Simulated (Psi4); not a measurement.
**Single-point calculation of CH$_{2}$NO**

System: CH$_{2}$NO, multiplicity 2.
Method: wB97M-V/cc-pVTZ, UKS (Psi4 1.11).

The geometry comes from this level: GFN2-xTB.

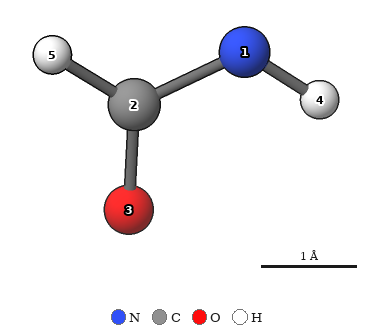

Figure 1. The structure as given in the input (ball-and-stick view, seen at a tilt; atoms are numbered from 1 in the order of the input).

## Input file (job.dat)
```
memory 1.6 GB

molecule m {
  0 2
  N     -0.692170     0.521270    -0.310490
  C      0.378250     0.047220     0.229380
  O      0.568680    -1.171090     0.121450
  H     -1.307920    -0.128300    -0.787250
  H      1.053160     0.730900     0.746910
  symmetry c1
}

set basis cc-pVTZ
set reference uks
set puream true
set scf_type pk
set dft_radial_points 99
set dft_spherical_points 590
set maxiter 150

E, wfn = energy('wb97m-v', return_wfn=True)
print_variables()
```

Machine: 1 thread of Intel Xeon (Granite Rapids), 16 GiB of memory available, shared host.

Command:
```bash
psi4 -i job.dat -o job.out -n 1
```

## What the program printed
```
Psi4 1.11 release

   => Loading Basis Set <=

    Name: CC-PVTZ
    Role: ORBITAL
    Keyword: BASIS

         ---------------------------------------------------------
                                   SCF
                              UKS Reference
                        1 Threads,   1525 MiB Core
         ---------------------------------------------------------

  ==> Geometry <==

    Molecular point group: c1
    Full point group: C1

    Geometry (in Angstrom), charge = 0, multiplicity = 2:

       Center              X                  Y                   Z               Mass
    ------------   -----------------  -----------------  -----------------  -----------------
         N           -0.775910561263     0.754337456289    -0.317457664575    14.003074004430
         C            0.294509438737     0.280287456289     0.222412335425    12.000000000000
         O            0.484939438737    -0.938022543711     0.114482335425    15.994914619570
         H           -1.391660561263     0.104767456289    -0.794217664575     1.007825032230
         H            0.969419438737     0.963967456289     0.739942335425     1.007825032230

  Running in c1 symmetry.

  Rotational constants: A =      2.21377  B =      0.47022  C =      0.38784 [cm^-1]
  Rotational constants: A =  66367.24710  B =  14096.70405  C =  11627.06319 [MHz]
  Nuclear repulsion =   65.542117743121992

  Charge       = 0
  Multiplicity = 2
  Electrons    = 23
  Nalpha       = 12
  Nbeta        = 11

  ==> Algorithm <==

  SCF Algorithm Type is PK.
  DIIS enabled.
  MOM disabled.
  Fractional occupation disabled.
  Guess Type is SAD.
  Energy threshold   = 1.00e-06
  Density threshold  = 1.00e-06
  Integral threshold = 1.00e-12

  ==> Primary Basis <==

  Basis Set: CC-PVTZ
    Blend: CC-PVTZ
    Number of shells: 42
    Number of basis functions: 118
    Number of Cartesian functions: 135
    Spherical Harmonics?: true
    Max angular momentum: 3

  ==> DFT Potential <==

   => LibXC <=

    Version 7.1.2

   => Composite Functional: WB97M-V <=

    wB97M-V Hyb-GGA Exchange-Correlation Functional

    Deriv               =              1
    GGA                 =           TRUE
    Meta                =           TRUE

    Exchange Hybrid     =           TRUE
    MP2 Hybrid          =          FALSE

   => Exchange-Correlation Functionals <=

    1.0000   wB97M-V exchange-correlation functional

   => Exact (HF) Exchange <=

    0.8500            HF,LR [omega = 0.3000]
    0.1500               HF

   => LibXC Density Thresholds  <==

    XC_HYB_MGGA_XC_WB97M_V:  1.00E-13

   => VV10 Non-Local Parameters <=

    VV10 B              =     6.0000E+00
    VV10 C              =     1.0000E-02

   => Molecular Quadrature <=

    Radial Scheme          =       TREUTLER
    Pruning Scheme         =           NONE
    Nuclear Scheme         =       TREUTLER

    Blocking Scheme        =         OCTREE
    BS radius alpha        =              1
    Pruning alpha          =              1
    Radial Points          =             99
    Spherical Points       =            590
    Total Points           =         279725
    Total Blocks           =           2070
    Max Points             =            256
    Max Functions          =            118
    Weights Tolerance      =       1.00E-15

  ==> Integral Setup <==

  Using in-core PK algorithm.
   Calculation information:
      Number of atoms:                   5
      Number of AO shells:              42
      Number of primitives:             94
      Number of atomic orbitals:       135
      Number of basis functions:       118

      Integral cutoff                 1.00e-12
      Number of threads:                 1

  Performing in-core PK
  Using 73952193 doubles for integral storage.
  We computed 407826 shell quartets total.
  Whereas there are 408156 unique shell quartets.

  Computing range-separated integrals for PK
  We computed 407826 wK shell quartets total.
  Whereas there are 408156 wK unique shell quartets.

  ==> DiskJK: Disk-Based J/K Matrices <==

    J tasked:                  Yes
    K tasked:                  Yes
    wK tasked:                 Yes
    Omega:               3.000E-01
    Memory [MiB]:             1029
    Schwarz Cutoff:          1E-12

  Cached 5.3% of DFT collocation blocks in 0.112 [GiB].

  Minimum eigenvalue in the overlap matrix is 1.4668111757E-03.
  Reciprocal condition number of the overlap matrix is 2.5345715824E-04.
    Using symmetric orthogonalization.

  ==> Pre-Iterations <==

  SCF Guess: Superposition of Atomic Densities via on-the-fly atomic UHF (no occupation information).

   -------------------------
    Irrep   Nso     Nmo
   -------------------------
     A        118     118
   -------------------------
    Total     118     118
   -------------------------

  ==> Iterations <==

                        Total Energy        Delta E     RMS |[F,P]|

   @UKS iter SAD:  -168.56119957804952   -1.68561e+02   0.00000e+00
   @UKS iter   1:  -169.11054669536662   -5.49347e-01   3.98907e-03 ADIIS/DIIS
   @UKS iter   2:  -169.14673077152614   -3.61841e-02   3.25173e-03 ADIIS/DIIS
   @UKS iter   3:  -169.19694322078016   -5.02124e-02   4.15794e-04 ADIIS/DIIS
   @UKS iter   4:  -169.19770453150593   -7.61311e-04   2.71706e-04 ADIIS/DIIS
   @UKS iter   5:  -169.19809264443253   -3.88113e-04   1.37350e-04 ADIIS/DIIS
   @UKS iter   6:  -169.19821292203008   -1.20278e-04   2.80225e-05 DIIS
   @UKS iter   7:  -169.19824605802765   -3.31360e-05   2.61857e-05 DIIS
   @UKS iter   8:  -169.19828166060950   -3.56026e-05   2.05038e-05 DIIS
   @UKS iter   9:  -169.19831218037390   -3.05198e-05   1.28595e-05 DIIS
   @UKS iter  10:  -169.19833383785166   -2.16575e-05   5.67556e-06 DIIS
   @UKS iter  11:  -169.19833779191606   -3.95406e-06   1.67846e-06 DIIS
   @UKS iter  12:  -169.19833801910482   -2.27189e-07   6.91406e-07 DIIS
  Energy and wave function converged.

  ==> Post-Iterations <==

   Electrons on quadrature grid:
      Nalpha   =   11.9999998223 ; deviation = -1.777e-07
      Nbeta    =   10.9999998326 ; deviation = -1.674e-07
      Ntotal   =   22.9999996550 ; deviation = -3.450e-07

   @Spin Contamination Metric:   6.654988426E-03
   @S^2 Expected:                7.500000000E-01
   @S^2 Observed:                7.566549884E-01
   @S   Expected:                5.000000000E-01
   @S   Observed:                5.000000000E-01

    Orbital Energies [Eh]
    ---------------------

    Alpha Occupied:

       1A    -19.392791     2A    -14.530359     3A    -10.465422
       4A     -1.234215     5A     -1.028751     6A     -0.751942
       7A     -0.632510     8A     -0.618995     9A     -0.560340
      10A     -0.470310    11A     -0.422365    12A     -0.393288

    Alpha Virtual:

      13A      0.092810    14A      0.117627    15A      0.134013
      16A      0.236681    17A      0.283647    18A      0.356643
      19A      0.417128    20A      0.442584    21A      0.491043
      22A      0.522811    23A      0.575362    24A      0.589776
      25A      0.595264    26A      0.610912    27A      0.677278
      28A      0.687664    29A      0.732659    30A      0.766466
      31A      0.782286    32A      0.852636    33A      0.938154
      34A      0.959230    35A      1.034940    36A      1.116572
      37A      1.138473    38A      1.209752    39A      1.249302
      40A      1.324365    41A      1.451502    42A      1.467714
      43A      1.558000    44A      1.568688    45A      1.631012
      46A      1.748272    47A      1.785983    48A      1.807172
      49A      1.979803    50A      2.030547    51A      2.063557
      52A      2.185411    53A      2.190600    54A      2.437440
      55A      2.454496    56A      2.585962    57A      2.617085
      58A      2.768169    59A      2.865113    60A      2.945421
      61A      2.954320    62A      2.999505    63A      3.006561
      64A      3.092679    65A      3.140680    66A      3.216973
      67A      3.223153    68A      3.240740    69A      3.306863
      70A      3.405498    71A      3.449305    72A      3.503686
      73A      3.542814    74A      3.544221    75A      3.696288
      76A      3.711139    77A      3.803279    78A      3.888495
      79A      3.939684    80A      3.955333    81A      4.013293
      82A      4.119004    83A      4.139825    84A      4.266257
      85A      4.320843    86A      4.406926    87A      4.505296
      88A      4.622184    89A      4.701710    90A      4.733594
      91A      4.762105    92A      4.844480    93A      4.846450
      94A      4.935428    95A      5.031885    96A      5.175648
      97A      5.207028    98A      5.247449    99A      5.351213
     100A      5.376578   101A      5.642446   102A      5.663644
     103A      5.752467   104A      5.768762   105A      5.938094
     106A      5.970009   107A      6.180762   108A      6.235600
     109A      6.390792   110A      6.446220   111A      6.483975
     112A      6.872376   113A      6.937918   114A      7.063338
     115A      7.172805   116A      9.507608   117A     11.982771
     118A     13.571035

    Beta Occupied:

       1A    -19.377360     2A    -14.520621     3A    -10.466017
       4A     -1.205845     5A     -1.003916     6A     -0.743125
       7A     -0.608012     8A     -0.586165     9A     -0.549490
      10A     -0.396188    11A     -0.374969

    Beta Virtual:

      12A     -0.097309    13A      0.098514    14A      0.120055
      15A      0.137872    16A      0.240738    17A      0.286869
      18A      0.356611    19A      0.423543    20A      0.449507
      21A      0.493421    22A      0.530938    23A      0.579306
      24A      0.595295    25A      0.599746    26A      0.620174
      27A      0.682961    28A      0.707459    29A      0.743842
      30A      0.767796    31A      0.786214    32A      0.862393
      33A      0.941818    34A      0.969849    35A      1.040877
      36A      1.117639    37A      1.145706    38A      1.221732
      39A      1.257921    40A      1.331132    41A      1.471145
      42A      1.473630    43A      1.565503    44A      1.584064
      45A      1.649361    46A      1.765027    47A      1.805367
      48A      1.828477    49A      1.983883    50A      2.040800
      51A      2.076186    52A      2.186024    53A      2.208527
      54A      2.443371    55A      2.471264    56A      2.585623
      57A      2.623158    58A      2.768274    59A      2.869884
      60A      2.948966    61A      2.956492    62A      3.000205
      63A      3.012301    64A      3.104645    65A      3.147706
      66A      3.226456    67A      3.227149    68A      3.254771
      69A      3.324623    70A      3.413386    71A      3.458546
      72A      3.520002    73A      3.549471    74A      3.564683
      75A      3.701773    76A      3.717992    77A      3.815220
      78A      3.891851    79A      3.946572    80A      3.971606
      81A      4.033863    82A      4.133437    83A      4.156057
      84A      4.277129    85A      4.339621    86A      4.447412
      87A      4.520121    88A      4.638179    89A      4.709496
      90A      4.760367    91A      4.787770    92A      4.862499
      93A      4.868598    94A      4.978765    95A      5.056518
      96A      5.206380    97A      5.245760    98A      5.268894
      99A      5.377600   100A      5.407797   101A      5.661186
     102A      5.676337   103A      5.778651   104A      5.797023
     105A      5.970772   106A      6.002359   107A      6.196160
     108A      6.265951   109A      6.454086   110A      6.507280
     111A      6.521543   112A      6.889599   113A      6.997630
     114A      7.095636   115A      7.205672   116A      9.525122
     117A     12.004169   118A     13.580181

    Final Occupation by Irrep:
              A
    DOCC [    11 ]
    SOCC [     1 ]
    NA   [    12 ]
    NB   [    11 ]

  @UKS Final Energy:  -169.19833801910482

   => Energetics <=

    Nuclear Repulsion Energy =             65.5421177431219917
    One-Electron Energy =                -359.4746241195880430
    Two-Electron Energy =                 140.1091907254559032
    DFT Exchange-Correlation Energy =     -15.4688835518149297
    Empirical Dispersion Energy =           0.0000000000000000
    VV10 Nonlocal Energy =                  0.0938611837202700
    Total Energy =                       -169.1983380191048241

  UHF NO Occupations:
  HONO-2 :   10  A 1.9995663
  HONO-1 :   11  A 1.9975713
  HONO-0 :   12  A 1.0000000
  LUNO+0 :   13  A 0.0024287
  LUNO+1 :   14  A 0.0004337
  LUNO+2 :   15  A 0.0001418
  LUNO+3 :   16  A 0.0001018

Computation Completed

Properties will be evaluated at   0.000000,   0.000000,   0.000000 [a0]

Properties computed using the SCF density matrix

 Multipole Moments:

 ------------------------------------------------------------------------------------
     Multipole            Electronic (a.u.)      Nuclear  (a.u.)        Total (a.u.)
 ------------------------------------------------------------------------------------

 L = 1.  Multiply by 2.5417464519 to convert [e a0] to [Debye]
 Dipole X            :          0.4474532           -0.3912544            0.0561988
 Dipole Y            :         -0.7324802            0.9952082            0.2627280
 Dipole Z            :          0.1289941           -0.0494093            0.0795848
 Magnitude           :                                                    0.2802107

 ------------------------------------------------------------------------------------

	total time  =         73 seconds =       1.22 minutes

  Variable Map:
  ----------------------------------------------------------------------------
  "CURRENT ENERGY"              =>    -169.198338019105
  "CURRENT REFERENCE ENERGY"    =>    -169.198338019105
  "DD SOLVATION ENERGY"         =>       0.000000000000
  "DFT FUNCTIONAL TOTAL ENERGY" =>    -169.198338019105
  "DFT TOTAL ENERGY"            =>    -169.198338019105
  "DFT VV10 ENERGY"             =>       0.093861183720
  "DFT XC ENERGY"               =>     -15.468883551815
  "GRID ELECTRONS ALPHA"        =>      11.999999822350
  "GRID ELECTRONS BETA"         =>      10.999999832616
  "GRID ELECTRONS TOTAL"        =>      22.999999654966
  "NUCLEAR REPULSION ENERGY"    =>      65.542117743122
  "ONE-ELECTRON ENERGY"         =>    -359.474624119588
  "PCM POLARIZATION ENERGY"     =>       0.000000000000
  "PE ENERGY"                   =>       0.000000000000
  "SCF ITERATION ENERGY"        =>    -169.198338019105
  "SCF ITERATIONS"              =>      12.000000000000
  "SCF TOTAL ENERGY"            =>    -169.198338019105
  "TWO-ELECTRON ENERGY"         =>     140.109190725456
  "XC GRID RADIAL POINTS"       =>      99.000000000000
  "XC GRID SPHERICAL POINTS"    =>     590.000000000000
  "XC GRID TOTAL POINTS"        =>  279725.000000000000

  Array Variable Map:
  ----------------------------------------------------------------------------
  "CURRENT DIPOLE"              =>       0.056198765210 ... 0.079584820900 1 by 3
  "SCF DIPOLE"                  =>       0.056198765210 ... 0.079584820900 1 by 3
  "SCF TOTAL ENERGIES"          =>    -168.561199578050 ... -169.198338019105 1 by 13

    Psi4 run time: 0:01:13.08
```

## Key numbers

| quantity | value |
| --- | --- |
| outcome | converged |
| total energy | −169.198338 hartree |
| basis functions | 118 |
| ⟨S²⟩ | 0.757 |
| dipole moment | 0.71 D |
| wall time | 74 s |
| peak memory | 0.92 GiB |
